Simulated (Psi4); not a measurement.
# SF4 (charge +1): energy and gradient calculation

SF4, charge +1, multiplicity 2, computed with HF/6-311+G**, UHF (Psi4 1.11).

The geometry is that of the parent species in another charge or spin state. The geometry comes from this level: PBE0-D4/def2-TZVP.

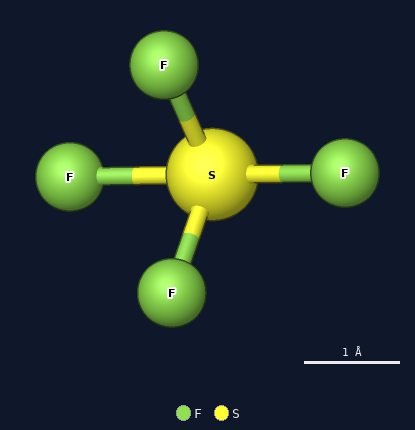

*The structure (ball-and-stick view, seen at a tilt).*

Bond lengths as drawn: F–S 1.55 to 1.65 Å.

The input (job.py):
```python
import psi4

psi4.set_memory('1600 MB')
psi4.set_num_threads(1)
psi4.core.set_output_file('psi4.out', False)

with open('f4s.xyz') as f:
    atoms = ''.join(f.readlines()[2:])
m = psi4.geometry('1 2\n' + atoms + 'symmetry c1')

options = {'basis': '6-311+G**', 'reference': 'uhf', 'puream': True, 'e_convergence': 1e-09, 'd_convergence': 1e-08, 'scf_type': 'pk', 'maxiter': 100}
psi4.set_options(options)

result, w = psi4.gradient("hf", molecule=m, return_wfn=True)
print('gradient / Eh bohr^-1')
print(result.np.round(6))
print(f'energy = {w.energy():.10f} Eh')
```

File f4s.xyz:
```
5
F4S
F     -0.561200    -0.228000     1.172800
S      0.064000    -0.357400    -0.243000
F      1.536700    -0.462000     0.491400
F     -1.440100    -0.077300    -0.858200
F      0.400600     1.124600    -0.563100
```

Hardware: 1 thread of Intel Xeon (Granite Rapids), 12 GiB of memory available, shared host.

Run as:
```bash
python job.py
```

The program's output:
```
gradient() will perform analytic gradient computation.

   => Loading Basis Set <=

    Name: 6-311+G**
    Role: ORBITAL
    Keyword: BASIS

         ---------------------------------------------------------
                                   SCF
                              UHF Reference
                        1 Threads,   1525 MiB Core
         ---------------------------------------------------------

  ==> Geometry <==

    Molecular point group: c1
    Full point group: C1

    Geometry (in Angstrom), charge = 1, multiplicity = 2:

       Center              X                  Y                   Z               Mass
    ------------   -----------------  -----------------  -----------------  -----------------
         F           -0.568890543174    -0.185035526259     1.202017627818    18.998403162730
         S            0.056309456826    -0.314435526259    -0.213782372182    31.972071174400
         F            1.529009456826    -0.419035526259     0.520617627818    18.998403162730
         F           -1.447790543174    -0.034335526259    -0.828982372182    18.998403162730
         F            0.392909456826     1.167564473741    -0.533882372182    18.998403162730

  Running in c1 symmetry.

  Rotational constants: A =      0.22141  B =      0.13570  C =      0.10691 [cm^-1]
  Rotational constants: A =   6637.69439  B =   4068.07647  C =   3205.20899 [MHz]
  Nuclear repulsion =  298.719038940446751

  Charge       = 1
  Multiplicity = 2
  Electrons    = 51
  Nalpha       = 26
  Nbeta        = 25

  ==> Algorithm <==

  SCF Algorithm Type is PK.
  DIIS enabled.
  MOM disabled.
  Fractional occupation disabled.
  Guess Type is SAD.
  Energy threshold   = 1.00e-09
  Density threshold  = 1.00e-08
  Integral threshold = 1.00e-12

  ==> Primary Basis <==

  Basis Set: 6-311+G**
    Blend: 6-311+G**
    Number of shells: 54
    Number of basis functions: 118
    Number of Cartesian functions: 123
    Spherical Harmonics?: true
    Max angular momentum: 2

  ==> Integral Setup <==

  Using in-core PK algorithm.
   Calculation information:
      Number of atoms:                   5
      Number of AO shells:              54
      Number of primitives:            101
      Number of atomic orbitals:       123
      Number of basis functions:       118

      Integral cutoff                 1.00e-12
      Number of threads:                 1

  Performing in-core PK
  Using 49301462 doubles for integral storage.
  We computed 914520 shell quartets total.
  Whereas there are 1103355 unique shell quartets.

  ==> DiskJK: Disk-Based J/K Matrices <==

    J tasked:                  Yes
    K tasked:                  Yes
    wK tasked:                  No
    Memory [MiB]:             1144
    Schwarz Cutoff:          1E-12

  Minimum eigenvalue in the overlap matrix is 1.0092159887E-03.
  Reciprocal condition number of the overlap matrix is 1.4241339417E-04.
    Using symmetric orthogonalization.

  ==> Pre-Iterations <==

  SCF Guess: Superposition of Atomic Densities via on-the-fly atomic UHF (no occupation information).

   -------------------------
    Irrep   Nso     Nmo
   -------------------------
     A        118     118
   -------------------------
    Total     118     118
   -------------------------

  ==> Iterations <==

                        Total Energy        Delta E     RMS |[F,P]|

   @UHF iter SAD:  -795.05995389699137   -7.95060e+02   0.00000e+00
   @UHF iter   1:  -794.49373356594174    5.66220e-01   6.80497e-03 DIIS/ADIIS
   @UHF iter   2:  -794.68702137321009   -1.93288e-01   4.97316e-03 DIIS/ADIIS
   @UHF iter   3:  -794.79151533930576   -1.04494e-01   8.05706e-04 DIIS/ADIIS
   @UHF iter   4:  -794.79835736165546   -6.84202e-03   4.05199e-04 DIIS/ADIIS
   @UHF iter   5:  -794.80209020505049   -3.73284e-03   2.48952e-04 DIIS/ADIIS
   @UHF iter   6:  -794.80411199883918   -2.02179e-03   1.86243e-04 DIIS/ADIIS
   @UHF iter   7:  -794.80544732403450   -1.33533e-03   9.15074e-05 DIIS
   @UHF iter   8:  -794.80584840032486   -4.01076e-04   2.66862e-05 DIIS
   @UHF iter   9:  -794.80587097706803   -2.25767e-05   6.54576e-06 DIIS
   @UHF iter  10:  -794.80587195978501   -9.82717e-07   2.69510e-06 DIIS
   @UHF iter  11:  -794.80587215814569   -1.98361e-07   1.39470e-06 DIIS
   @UHF iter  12:  -794.80587224004637   -8.19007e-08   7.05385e-07 DIIS
   @UHF iter  13:  -794.80587226623857   -2.61922e-08   3.03121e-07 DIIS
   @UHF iter  14:  -794.80587227104888   -4.81032e-09   1.64060e-07 DIIS
   @UHF iter  15:  -794.80587227246451   -1.41563e-09   9.54625e-08 DIIS
   @UHF iter  16:  -794.80587227296849   -5.03974e-10   4.78902e-08 DIIS
   @UHF iter  17:  -794.80587227304966   -8.11724e-11   1.85479e-08 DIIS
   @UHF iter  18:  -794.80587227305671   -7.04858e-12   7.32931e-09 DIIS
  Energy and wave function converged.

  ==> Post-Iterations <==

   @Spin Contamination Metric:   9.063734473E-02
   @S^2 Expected:                7.500000000E-01
   @S^2 Observed:                8.406373447E-01
   @S   Expected:                5.000000000E-01
   @S   Observed:                5.000000000E-01

    Orbital Energies [Eh]
    ---------------------

    Alpha Occupied:

       1A    -92.648544     2A    -26.693303     3A    -26.693286
       4A    -26.673099     5A    -26.673084     6A     -9.618243
       7A     -7.304801     8A     -7.299518     9A     -7.292204
      10A     -2.070046    11A     -1.994026    12A     -1.967836
      13A     -1.949557    14A     -1.387095    15A     -1.194622
      16A     -1.145242    17A     -1.132417    18A     -1.078299
      19A     -1.074885    20A     -1.035127    21A     -1.000904
      22A     -0.998933    23A     -0.987704    24A     -0.967860
      25A     -0.967509    26A     -0.903053

    Alpha Virtual:

      27A     -0.234936    28A     -0.113020    29A     -0.102232
      30A     -0.086584    31A     -0.055833    32A     -0.037279
      33A     -0.036015    34A      0.089423    35A      0.095108
      36A      0.096761    37A      0.110744    38A      0.115112
      39A      0.134702    40A      0.158335    41A      0.184142
      42A      0.201026    43A      0.201693    44A      0.201956
      45A      0.213693    46A      0.219776    47A      0.239098
      48A      0.245805    49A      0.289942    50A      0.351826
      51A      0.399356    52A      0.484492    53A      0.513537
      54A      0.518351    55A      0.541954    56A      0.751256
      57A      0.824502    58A      0.906660    59A      1.196664
      60A      1.219082    61A      1.247248    62A      1.247680
      63A      1.272559    64A      1.303061    65A      1.324944
      66A      1.340826    67A      1.399176    68A      1.432719
      69A      1.445888    70A      1.516507    71A      1.621828
      72A      1.645074    73A      1.754715    74A      1.980197
      75A      1.998850    76A      2.039197    77A      2.113030
      78A      3.807859    79A      3.809999    80A      3.821540
      81A      3.836690    82A      3.855728    83A      3.855935
      84A      3.856418    85A      3.856800    86A      3.859214
      87A      3.867795    88A      3.868683    89A      3.895336
      90A      3.916612    91A      3.918308    92A      3.925906
      93A      3.977251    94A      4.181411    95A      4.211738
      96A      4.300346    97A      4.380616    98A      6.496234
      99A      6.505680   100A      6.508376   101A      6.545769
     102A      6.559970   103A      6.565539   104A      6.575393
     105A      6.615512   106A      6.671833   107A      6.683958
     108A      6.736782   109A      6.769905   110A      8.159606
     111A     17.845310   112A     17.912412   113A     17.982879
     114A     68.380890   115A     68.397448   116A     68.421004
     117A     68.428242   118A    191.898844

    Beta Occupied:

       1A    -92.645033     2A    -26.674619     3A    -26.674604
       4A    -26.668678     5A    -26.668668     6A     -9.613136
       7A     -7.302037     8A     -7.296106     9A     -7.287272
      10A     -2.053722    11A     -1.972851    12A     -1.914823
      13A     -1.892061    14A     -1.341263    15A     -1.136953
      16A     -1.133666    17A     -1.095607    18A     -1.070126
      19A     -0.986491    20A     -0.984589    21A     -0.979072
      22A     -0.961924    23A     -0.959461    24A     -0.956549
      25A     -0.927763

    Beta Virtual:

      26A     -0.391274    27A     -0.202590    28A     -0.108426
      29A     -0.081687    30A     -0.070885    31A     -0.053925
      32A     -0.031953    33A      0.018759    34A      0.090763
      35A      0.094212    36A      0.097971    37A      0.114195
      38A      0.116499    39A      0.141897    40A      0.160858
      41A      0.185301    42A      0.203588    43A      0.205576
      44A      0.216452    45A      0.219121    46A      0.220029
      47A      0.240554    48A      0.245525    49A      0.291482
      50A      0.356316    51A      0.399933    52A      0.488826
      53A      0.497865    54A      0.544592    55A      0.556212
      56A      0.756133    57A      0.842527    58A      0.945742
      59A      1.198877    60A      1.222755    61A      1.252202
      62A      1.256714    63A      1.276473    64A      1.326451
      65A      1.356312    66A      1.395950    67A      1.401982
      68A      1.433724    69A      1.449101    70A      1.522086
      71A      1.646731    72A      1.658502    73A      1.748036
      74A      1.978665    75A      2.018870    76A      2.041400
      77A      2.135314    78A      3.829646    79A      3.838289
      80A      3.857523    81A      3.857838    82A      3.862539
      83A      3.863427    84A      3.865251    85A      3.880382
      86A      3.883922    87A      3.895739    88A      3.900345
      89A      3.901424    90A      3.946563    91A      3.946770
      92A      3.956345    93A      3.991790    94A      4.213777
      95A      4.251019    96A      4.326479    97A      4.380216
      98A      6.503307    99A      6.509476   100A      6.513440
     101A      6.559249   102A      6.572581   103A      6.619701
     104A      6.625551   105A      6.643589   106A      6.681145
     107A      6.688539   108A      6.735057   109A      6.784952
     110A      8.167884   111A     17.848016   112A     17.927506
     113A     17.972485   114A     68.393317   115A     68.396651
     116A     68.420459   117A     68.440885   118A    191.902361

    Final Occupation by Irrep:
              A
    DOCC [    25 ]
    SOCC [     1 ]
    NA   [    26 ]
    NB   [    25 ]

  @UHF Final Energy:  -794.80587227305671

   => Energetics <=

    Nuclear Repulsion Energy =            298.7190389404467510
    One-Electron Energy =               -1683.1015564135218483
    Two-Electron Energy =                 589.5766452000183335
    Total Energy =                       -794.8058722730567069

  UHF NO Occupations:
  HONO-2 :   24  A 1.9918131
  HONO-1 :   25  A 1.9636680
  HONO-0 :   26  A 1.0000000
  LUNO+0 :   27  A 0.0363320
  LUNO+1 :   28  A 0.0081869
  LUNO+2 :   29  A 0.0004190
  LUNO+3 :   30  A 0.0002462

Computation Completed

Properties will be evaluated at   0.000000,   0.000000,   0.000000 [a0]

Properties computed using the SCF density matrix

 Multipole Moments:

 ------------------------------------------------------------------------------------
     Multipole            Electronic (a.u.)      Nuclear  (a.u.)        Total (a.u.)
 ------------------------------------------------------------------------------------

 L = 1.  Multiply by 2.5417464519 to convert [e a0] to [Debye]
 Dipole X            :          0.0704407            0.0908802            0.1613209
 Dipole Y            :         -0.3939728           -0.5074810           -0.9014538
 Dipole Z            :         -0.2679095           -0.3450325           -0.6129420
 Magnitude           :                                                    1.1019716

 ------------------------------------------------------------------------------------

	total time  =          4 seconds =       0.07 minutes

         ------------------------------------------------------------
                                   SCF GRAD
         ------------------------------------------------------------

  ==> Geometry <==

    Molecular point group: c1
    Full point group: C1

    Geometry (in Angstrom), charge = 1, multiplicity = 2:

       Center              X                  Y                   Z               Mass
    ------------   -----------------  -----------------  -----------------  -----------------
         F           -0.568890543174    -0.185035526259     1.202017627818    18.998403162730
         S            0.056309456826    -0.314435526259    -0.213782372182    31.972071174400
         F            1.529009456826    -0.419035526259     0.520617627818    18.998403162730
         F           -1.447790543174    -0.034335526259    -0.828982372182    18.998403162730
         F            0.392909456826     1.167564473741    -0.533882372182    18.998403162730

  Nuclear repulsion =  298.719038940446751

  ==> Basis Set <==

  Basis Set: 6-311+G**
    Blend: 6-311+G**
    Number of shells: 54
    Number of basis functions: 118
    Number of Cartesian functions: 123
    Spherical Harmonics?: true
    Max angular momentum: 2

  ==> DirectJKGrad: Integral-Direct SCF Gradients <==

    Gradient:                    1
    J tasked:                  Yes
    K tasked:                  Yes
    wK tasked:                  No
    Integrals threads:           1
    Schwarz Cutoff:          1E-12

  -Total Gradient:
     Atom            X                  Y                   Z
    ------   -----------------  -----------------  -----------------
       1       -0.016178796804     0.014178840776     0.039714950518
       2        0.020530651691    -0.114780874947    -0.078053961841
       3        0.002261392628     0.026961812082     0.022252942975
       4       -0.012216015651     0.028835707791     0.015689718377
       5        0.005602768133     0.044804514299     0.000396349973

	total time  =          3 seconds =       0.05 minutes
```

Standard output:
```
gradient / Eh bohr^-1
[[-0.016179  0.014179  0.039715]
 [ 0.020531 -0.114781 -0.078054]
 [ 0.002261  0.026962  0.022253]
 [-0.012216  0.028836  0.01569 ]
 [ 0.005603  0.044805  0.000396]]
energy = -794.8058722731 Eh
```

Results in brief:

| quantity | value |
| --- | --- |
| outcome | converged |
| total energy | −794.805872 hartree |
| basis functions | 118 |
| largest force | 7.215 eV/Å |
| ⟨S²⟩ | 0.841 |
| wall time | 8.1 s |
| peak memory | 0.56 GiB |

Remarks:

⟨S²⟩ is 0.84 against 0.75 for a pure state: the solution is spin-contaminated.
